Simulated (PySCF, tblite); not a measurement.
# C₈H₂₈BO₅Si−, an ion with solvent molecules: infrared bands, interaction energy and NMR shifts

Wanted: the infrared bands, interaction energy and NMR shifts for `C[BH2-]C([SiH3])C(C)=O` with 4 × `CO`.

Programs: tblite 0.8.0 and PySCF 2.14.0. All values are calculated, for the isolated system unless a continuum is named. Atoms count from 0, parts from 1.

### Step 1. Starting point

43 atoms, charge -1, multiplicity 1; geometry: rigid parts in contact. Parts: 1 = atoms 0–18, `C[BH2-]C([SiH3])C(C)=O`, charge -1; 2 = atoms 19–24, `CO`, charge 0; 3 = atoms 25–30, `CO`, charge 0; 4 = atoms 31–36, `CO`, charge 0; 5 = atoms 37–42, `CO`, charge 0.

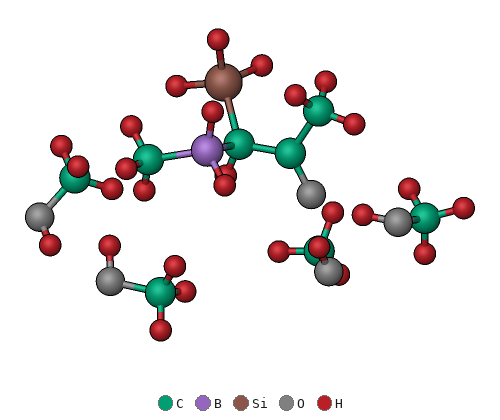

The starting geometry (carbon teal, boron purple, silicon brown, oxygen grey, hydrogen red).

### Step 2. Docking the parts with GFN2-xTB

The job: settings as JSON, then the geometry in Å.

```
{"job": {"kind": "dock", "xc": "GFN2-xTB", "basis": "xTB"}, "charge": -1, "multiplicity": 1, "parts": [{"atoms": "0-18", "charge": -1, "multiplicity": 1}, {"atoms": "19-24", "charge": 0, "multiplicity": 1}, {"atoms": "25-30", "charge": 0, "multiplicity": 1}, {"atoms": "31-36", "charge": 0, "multiplicity": 1}, {"atoms": "37-42", "charge": 0, "multiplicity": 1}]}
C     -2.277772    -0.909997     0.311375
B     -0.662223    -1.102867     0.454995
C      0.057498    -0.025287    -0.737453
Si    -0.116761     1.748209    -0.171883
C      1.379020    -0.558071    -0.881213
C      2.388264    -0.229411     0.197132
O      1.706025    -1.298635    -1.825587
H     -2.599702     0.081070     0.637183
H     -2.601227    -1.025714    -0.726072
H     -2.812679    -1.639527     0.925797
H     -0.273149    -0.772167     1.549120
H     -0.324884    -2.231920     0.210807
H     -0.502679    -0.214279    -1.658024
H      0.037574     1.991383     1.268790
H      0.875224     2.656960    -0.801894
H     -1.428638     2.289472    -0.566142
H      1.934192    -0.400236     1.168785
H      2.651223     0.825420     0.122281
H      3.286566    -0.835788     0.092872
C     -4.575341     0.986524    -1.957759
O     -5.701767     0.396427    -2.574645
H     -4.825214     2.033124    -1.776430
H     -3.692761     0.936980    -2.606898
H     -4.339204     0.503338    -1.004219
H     -5.516424    -0.540382    -2.707167
C     -2.551673    -4.055336    -1.485382
O     -3.831968    -3.494505    -1.297485
H     -2.692599    -5.078351    -1.828644
H     -1.975170    -4.057734    -0.559804
H     -1.982616    -3.502575    -2.236328
H     -3.696793    -2.650839    -0.844451
C      4.542596    -1.942292    -2.878338
O      3.935564    -2.768700    -1.922579
H      5.625115    -1.986910    -2.720584
H      4.217059    -0.900596    -2.767796
H      4.313183    -2.267270    -3.904967
H      3.033447    -2.396371    -1.788736
C      1.347553    -0.393464    -5.094662
O      1.615609    -1.657485    -4.565745
H      1.681528    -0.414227    -6.132630
H      1.887175     0.411915    -4.583115
H      0.274091    -0.155051    -5.078487
H      1.546872    -1.619076    -3.586941
```

Level: GFN2-xTB search for minima from random contacts, gas phase.

Launch:

```bash
> OMP_NUM_THREADS=1 python cluster_run.py task.json out
```

The driver reads the jobs from task.json and runs them one after another.

Standard output:

```text
step      E/eV     max force
  0   -1493.09032    0.141
  1   -1493.09257    0.095
  2   -1493.09531    0.106
  3   -1493.09679    0.107
  4   -1493.09936    0.112
  5   -1493.10168    0.087
  6   -1493.10379    0.086
  7   -1493.10597    0.106
  8   -1493.10833    0.096
  9   -1493.11037    0.119
 10   -1493.11210    0.121
 11   -1493.11400    0.099
 12   -1493.11661    0.110
 13   -1493.11956    0.112
 14   -1493.12210    0.117
 15   -1493.12437    0.114
 16   -1493.12687    0.106
 17   -1493.12975    0.106
 18   -1493.13294    0.113
 19   -1493.13613    0.118
 20   -1493.13942    0.105
 21   -1493.14309    0.102
 22   -1493.14688    0.100
 23   -1493.15004    0.090
 24   -1493.15252    0.086
 25   -1493.15482    0.086
 26   -1493.15760    0.115
 27   -1493.16130    0.136
 28   -1493.16559    0.150
 29   -1493.17006    0.158
 30   -1493.17379    0.180
 31   -1493.17806    0.154
 32   -1493.18162    0.119
 33   -1493.18652    0.086
 34   -1493.18812    0.085
 35   -1493.19009    0.061
 36   -1493.19107    0.067
 37   -1493.19251    0.064
 38   -1493.19422    0.083
 39   -1493.19632    0.094
 40   -1493.19819    0.095
 41   -1493.19980    0.109
 42   -1493.20153    0.092
 43   -1493.20344    0.109
 44   -1493.20558    0.092
 45   -1493.20727    0.075
 46   -1493.20909    0.092
 47   -1493.21123    0.103
 48   -1493.21466    0.146
 49   -1493.21798    0.146
 50   -1493.22125    0.108
 51   -1493.22371    0.112
 52   -1493.22666    0.100
 53   -1493.22985    0.104
 54   -1493.23251    0.087
 55   -1493.23546    0.108
 56   -1493.23836    0.109
 57   -1493.24118    0.133
 58   -1493.24403    0.131
 59   -1493.24691    0.131
 60   -1493.25068    0.141
 61   -1493.25541    0.109
 62   -1493.25850    0.090
 63   -1493.26159    0.099
 64   -1493.26458    0.135
 65   -1493.26760    0.117
 66   -1493.27020    0.098
 67   -1493.27215    0.122
 68   -1493.27437    0.096
 69   -1493.27658    0.075
 70   -1493.27814    0.068
 71   -1493.28046    0.073
 72   -1493.28245    0.119
 73   -1493.28425    0.114
 74   -1493.28585    0.078
 75   -1493.28743    0.064
 76   -1493.28923    0.071
 77   -1493.29095    0.079
 78   -1493.29242    0.060
 79   -1493.29382    0.057
 80   -1493.29535    0.062
 81   -1493.29699    0.070
 82   -1493.29856    0.079
 83   -1493.29997    0.079
 84   -1493.30145    0.064
 85   -1493.30309    0.075
 86   -1493.30414    0.066
 87   -1493.30528    0.055
 88   -1493.30647    0.059
 89   -1493.30807    0.074
 90   -1493.31012    0.101
 91   -1493.31251    0.102
 92   -1493.31474    0.070
 93   -1493.31648    0.075
 94   -1493.31782    0.076
 95   -1493.31923    0.059
 96   -1493.32089    0.072
 97   -1493.32275    0.065
 98   -1493.32471    0.080
 99   -1493.32689    0.101
100   -1493.32946    0.120
101   -1493.33226    0.155
102   -1493.33495    0.145
103   -1493.33816    0.101
104   -1493.34183    0.097
105   -1493.34399    0.086
106   -1493.34695    0.101
107   -1493.34894    0.094
108   -1493.35072    0.075
109   -1493.35215    0.072
110   -1493.35344    0.074
111   -1493.35470    0.079
112   -1493.35599    0.080
113   -1493.35736    0.059
114   -1493.35864    0.082
115   -1493.36000    0.101
116   -1493.36151    0.088
117   -1493.36320    0.098
118   -1493.36475    0.076
119   -1493.36609    0.093
120   -1493.36726    0.081
121   -1493.36852    0.103
122   -1493.36991    0.064
123   -1493.37147    0.074
124   -1493.37287    0.085
125   -1493.37484    0.083
126   -1493.37689    0.085
127   -1493.37895    0.093
128   -1493.38107    0.117
129   -1493.38382    0.127
130   -1493.38767    0.156
131   -1493.39258    0.139
132   -1493.39774    0.114
133   -1493.40223    0.111
134   -1493.40581    0.140
135   -1493.40853    0.128
136   -1493.41137    0.113
137   -1493.41473    0.122
138   -1493.41867    0.118
139   -1493.42219    0.132
140   -1493.42585    0.099
141   -1493.42862    0.112
142   -1493.43093    0.103
143   -1493.43310    0.094
144   -1493.43551    0.105
145   -1493.43801    0.091
146   -1493.44040    0.088
147   -1493.44303    0.096
148   -1493.44580    0.115
149   -1493.44844    0.106
150   -1493.45081    0.098
151   -1493.45317    0.083
152   -1493.45551    0.075
153   -1493.45764    0.096
154   -1493.45934    0.087
155   -1493.46077    0.064
156   -1493.46215    0.063
157   -1493.46354    0.070
158   -1493.46490    0.065
159   -1493.46623    0.066
160   -1493.46753    0.062
161   -1493.46873    0.054
162   -1493.46994    0.064
163   -1493.47139    0.070
164   -1493.47306    0.085
165   -1493.47467    0.079
166   -1493.47593    0.063
167   -1493.47690    0.064
168   -1493.47788    0.059
169   -1493.47912    0.075
170   -1493.48054    0.070
171   -1493.48184    0.057
172   -1493.48284    0.066
173   -1493.48368    0.059
174   -1493.48454    0.064
175   -1493.48540    0.045
176   -1493.48622    0.057
177   -1493.48702    0.053
178   -1493.48790    0.059
179   -1493.48892    0.056
180   -1493.48992    0.049
181   -1493.49075    0.054
182   -1493.49149    0.050
183   -1493.49226    0.055
184   -1493.49310    0.047
185   -1493.49406    0.065
186   -1493.49519    0.074
187   -1493.49657    0.078
188   -1493.49809    0.073
189   -1493.49943    0.061
190   -1493.50049    0.057
191   -1493.50140    0.052
192   -1493.50219    0.055
193   -1493.50287    0.038
194   -1493.50347    0.034
195   -1493.50403    0.047
196   -1493.50463    0.045
197   -1493.50532    0.046
198   -1493.50601    0.040
199   -1493.50652    0.036
200   -1493.50697    0.035
201   -1493.50697    0.035
202   -1493.51671    0.070
203   -1493.52490    0.154
204   -1493.53239    0.109
205   -1493.53567    0.175
206   -1493.53780    0.223
207   -1493.54025    0.109
208   -1493.54256    0.211
209   -1493.54467    0.226
210   -1493.54595    0.166
211   -1493.54694    0.153
212   -1493.55015    0.182
213   -1493.55313    0.188
214   -1493.55365    0.245
215   -1493.55634    0.289
216   -1493.56016    0.135
217   -1493.56333    0.194
218   -1493.56689    0.145
219   -1493.56919    0.219
220   -1493.57212    0.220
221   -1493.57526    0.238
222   -1493.57957    0.226
223   -1493.58454    0.186
224   -1493.58912    0.224
225   -1493.59416    0.189
226   -1493.59740    0.188
227   -1493.59732    0.196
228   -1493.59917    0.277
229   -1493.59031    0.393
230   -1493.60233    0.222
231   -1493.59026    0.542
232   -1493.59510    0.307
233   -1493.60216    0.257
234   -1493.59852    0.352
235   -1493.60372    0.228
236   -1493.59767    0.346
237   -1493.60963    0.128
238   -1493.60480    0.246
239   -1493.61016    0.138
240   -1493.60152    0.321
241   -1493.61194    0.042
242   -1493.61158    0.145
243   -1493.61264    0.066
244   -1493.61172    0.127
245   -1493.61361    0.049
246   -1493.61361    0.066
247   -1493.61442    0.059
248   -1493.61416    0.131
249   -1493.61507    0.041
250   -1493.61504    0.049
251   -1493.61528    0.027
252   -1493.61515    0.060
253   -1493.61541    0.014

distinct minima (kcal/mol above the lowest): 0.00 1.39 2.17
binding energy -42.301 kcal/mol
```

Run time: 2.3 min. Hardware: 1 thread of Intel Xeon Platinum 8488C, shared host.

Relaxation path:

```
step  energy from step 0 (eV)  largest force (eV/Å)
   0                   0.0000                0.1409
  10                  -0.0218                0.1212
  20                  -0.0491                0.1046
  30                  -0.0835                0.1797
  40                  -0.1079                0.0944
  50                  -0.1309                0.1086
  60                  -0.1604                0.1418
  70                  -0.1878                0.0688
  80                  -0.2050                0.0622
  90                  -0.2198                0.1017
 100                  -0.2391                0.1198
 110                  -0.2631                0.0743
 120                  -0.2769                0.0805
 130                  -0.2974                0.1560
 140                  -0.3355                0.0992
 150                  -0.3605                0.0981
 160                  -0.3772                0.0617
 170                  -0.3902                0.0706
 180                  -0.3996                0.0496
 190                  -0.4102                0.0565
 200                  -0.4166                0.0350
 210                  -0.4556                0.1661
 220                  -0.4818                0.2198
 230                  -0.5120                0.2221
 240                  -0.5112                0.3211
 250                  -0.5247                0.0485
 253                  -0.5251                0.0141
```

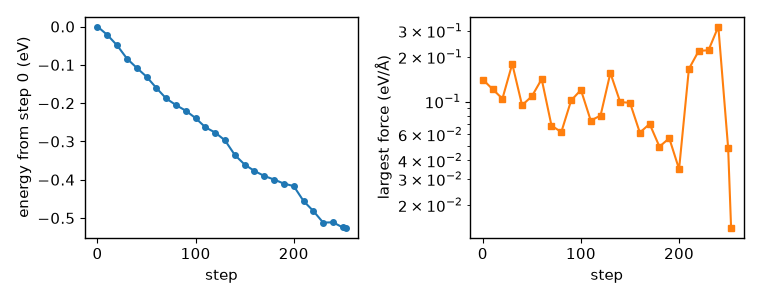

Energy and largest force along the relaxation.

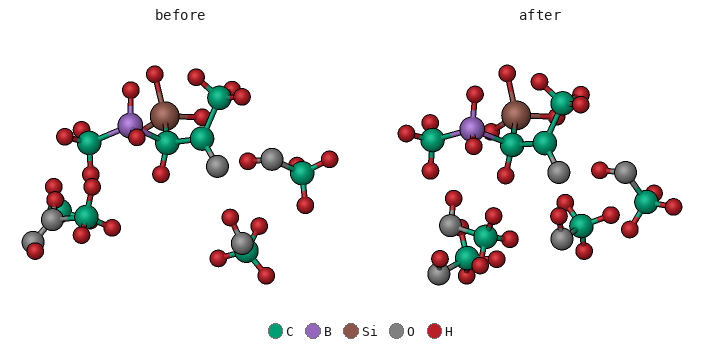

The geometry before (left) and after (right).

Close pairs (by a distance rule), those that changed most:

```
   bond  before (Å)  after (Å)  change (Å)
O20–H24       0.964      0.977      +0.013
  B1–C2       1.761      1.753      -0.008
 B1–H11       1.203      1.211      +0.007
C19–O20       1.413      1.406      -0.007
O38–H42       0.982      0.989      +0.007
C31–H35       1.101      1.095      -0.006
O26–H30       0.967      0.973      +0.006
 C2–Si3       1.870      1.874      +0.005
```

Contacts between the parts in the structure taken on (a selection, picked against the atoms' radii; other short pairs can be missing):

```
    atoms  distance (Å)  kind (by distance and angle)  angle (°)
 H42···O6          1.71                 hydrogen bond        170
 H36···O6          1.73                 hydrogen bond        169
H24···O26          1.85                 hydrogen bond        169
H22···O38          2.43            weak hydrogen bond        160
```

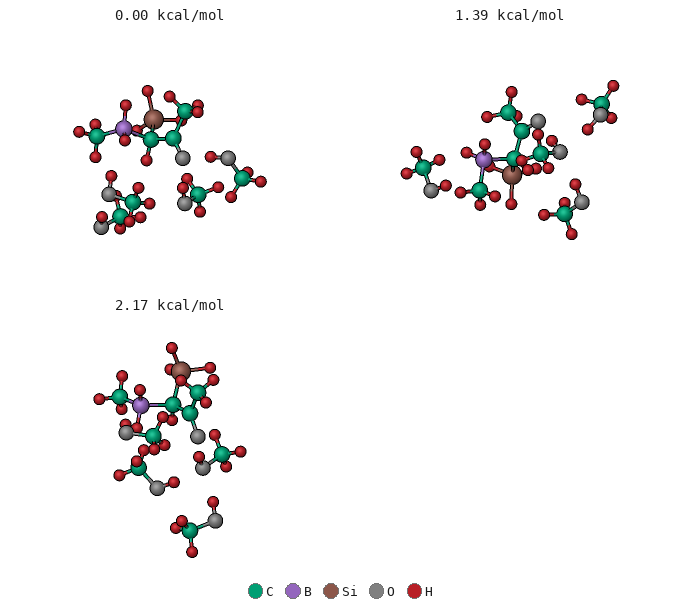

The minima found from 3 starts, with xTB energies counted from the lowest.

### Step 3. Harmonic vibrations: GFN2-xTB

The job: settings as JSON, then the geometry in Å.

```
{"job": {"kind": "ir", "xc": "GFN2-xTB", "basis": "xTB"}, "charge": -1, "multiplicity": 1, "parts": [{"atoms": "0-18", "charge": -1, "multiplicity": 1}, {"atoms": "19-24", "charge": 0, "multiplicity": 1}, {"atoms": "25-30", "charge": 0, "multiplicity": 1}, {"atoms": "31-36", "charge": 0, "multiplicity": 1}, {"atoms": "37-42", "charge": 0, "multiplicity": 1}]}
C     -2.736720    -0.581090     0.828787
B     -1.182610    -1.077795     0.831395
C     -0.321947    -0.075380    -0.321297
Si    -0.246443     1.704781     0.260460
C      0.933407    -0.743963    -0.500239
C      1.983941    -0.585378     0.573811
O      1.188873    -1.467476    -1.483927
H     -2.838975     0.432149     1.221781
H     -3.198582    -0.584012    -0.159830
H     -3.346385    -1.229629     1.461025
H     -0.677991    -0.933201     1.917168
H     -1.069784    -2.231000     0.480712
H     -0.910500    -0.153428    -1.240108
H     -0.048116     1.898807     1.701801
H      0.879527     2.430202    -0.380338
H     -1.451980     2.443646    -0.142792
H      1.517368    -0.638068     1.552389
H      2.454151     0.392149     0.463952
H      2.746263    -1.357191     0.477873
C     -3.203782    -0.233540    -3.503962
O     -4.058193    -1.350528    -3.490107
H     -3.621651     0.481455    -4.214647
H     -2.190494    -0.498432    -3.822185
H     -3.151687     0.245385    -2.518726
H     -3.668462    -2.008250    -2.881877
C     -1.522465    -3.552830    -2.375319
O     -2.649655    -3.025059    -1.712639
H     -1.893004    -4.257294    -3.120526
H     -0.863833    -4.077803    -1.678486
H     -0.947233    -2.769704    -2.876303
H     -2.330555    -2.492762    -0.963721
C      3.808197    -2.034628    -3.327414
O      3.622995    -2.519378    -2.029710
H      4.735518    -2.464828    -3.711227
H      3.900724    -0.940150    -3.341662
H      2.984205    -2.318020    -3.991133
H      2.735391    -2.205395    -1.731023
C      0.717440     0.677221    -3.909276
O      0.234478    -0.632973    -3.860986
H      0.376068     1.116698    -4.848325
H      1.814896     0.705636    -3.886313
H      0.338927     1.284735    -3.077483
H      0.525891    -1.027820    -3.002659
```

With the program's defaults for keys left out, this is: GFN2-xTB harmonic vibrations, gas phase.

Standard output:

```text
mode    cm-1     km/mol
  1     -20.8      1.55
  2      -6.8      1.35
  3      17.5      1.89
  4      26.0      1.59
  5      32.0      0.79
  6      40.0      0.58
  7      46.3      2.18
  8      52.3      0.55
  9      55.8      1.12
 10      60.4      1.14
 11      64.3      3.22
 12      75.2      3.56
 13      81.4      2.38
 14      86.6      3.87
 15      95.5      4.62
 16     101.1      2.09
 17     109.3      0.82
 18     115.8      1.32
 19     117.7      2.17
 20     126.9      2.00
 21     128.7      4.78
 22     133.6      0.65
 23     140.7      1.23
 24     160.1      8.73
 25     172.3      2.89
 26     181.7      2.82
 27     187.1      1.34
 28     195.1      2.87
 29     213.3      9.11
 30     227.6     10.79
 31     246.6      4.41
 32     271.9     12.85
 33     294.2      2.23
 34     438.1     15.54
 35     498.0     48.54
 36     521.8     22.15
 37     547.0     24.47
 38     568.0      6.95
 39     583.8    123.33
 40     647.5    107.23
 41     676.2    114.28
 42     700.3     52.94
 43     769.5    129.83
 44     776.9    181.32
 45     788.2    217.13
 46     798.8    163.03
 47     826.5    334.35
 48     832.5     42.74
 49     839.3    169.68
 50     882.9     40.72
 51     903.0     11.67
 52     943.8     93.27
 53    1000.5     57.43
 54    1014.4     17.17
 55    1050.8     46.03
 56    1060.6    116.22
 57    1065.0     46.15
 58    1071.1     22.10
 59    1076.0     72.35
 60    1081.0     98.98
 61    1091.0     28.20
 62    1105.4     74.12
 63    1105.7    262.29
 64    1118.9      4.44
 65    1121.8      7.06
 66    1142.0      3.84
 67    1142.7      3.02
 68    1145.7      3.66
 69    1149.1      4.37
 70    1269.3     13.89
 71    1273.7     70.70
 72    1297.0    197.67
 73    1323.1     91.25
 74    1359.6    111.22
 75    1367.7     52.47
 76    1384.1     91.64
 77    1387.0     97.84
 78    1395.8      1.26
 79    1420.0      4.83
 80    1421.9     23.94
 81    1422.5     16.81
 82    1425.8      0.85
 83    1463.2     25.69
 84    1471.2      3.82
 85    1482.4      1.65
 86    1490.4      5.46
 87    1491.2      0.49
 88    1493.2      1.91
 89    1495.8      1.03
 90    1501.4      3.72
 91    1504.6      4.55
 92    1508.1      1.18
 93    1539.6      2.09
 94    1545.1      3.09
 95    1590.7    831.01
 96    2065.7    464.61
 97    2189.2    387.96
 98    2212.2    182.89
 99    2252.3    548.47
100    2318.4    284.04
101    2878.5     68.99
102    2883.0     83.36
103    2906.4     51.42
104    2910.0     63.51
105    2928.6     34.12
106    2934.7     45.64
107    2946.3     20.26
108    2953.8     38.82
109    2965.5    135.96
110    2968.8    152.49
111    2971.8     27.94
112    2979.9    228.47
113    2986.2    141.80
114    2988.4     77.78
115    2992.0     17.42
116    2992.2     92.56
117    3006.2     49.37
118    3023.0     23.17
119    3039.3    640.39
120    3052.0      5.78
121    3090.2   1337.23
122    3291.0    403.62
123    3376.5    251.32
```

Wall time 15 s (1 thread of Intel Xeon Platinum 8488C, shared host); peak memory 0.2 GiB.

The strongest bands and the atoms that carry them:

```
cm⁻¹  km/mol               atoms
1591   831.0    C4 63 %, O6 28 %
2066   464.6            H14 95 %
2252   548.5  H11 65 %, H10 24 %
3039   640.4  H42 60 %, H36 25 %
3090  1337.2  H36 65 %, H42 27 %
3291   403.6            H24 92 %
```

Strongest bands of the parts alone (cm⁻¹, km/mol): part 1: 1665 (596), 2021 (544), 2200 (592); part 2: 376 (152), 1031 (86), 2918 (68); part 3: 376 (152), 1031 (86), 2918 (68); part 4: 376 (152), 1031 (86), 2918 (68); part 5: 376 (152), 1031 (86), 2918 (68).

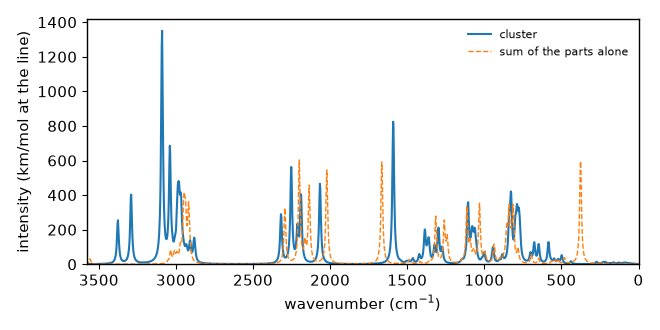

Infrared spectrum, unscaled, lines 14 cm⁻¹ wide, with the parts alone dashed.

On forming the cluster at 298.15 K and 1 atm (harmonic, kcal/mol): zero-point energy +4.24, all enthalpy terms beyond the electronic energy +4.17, −TΔS +44.39. 2 imaginary modes are left out of these sums, so they are rough.

[end of part 1 of 4]
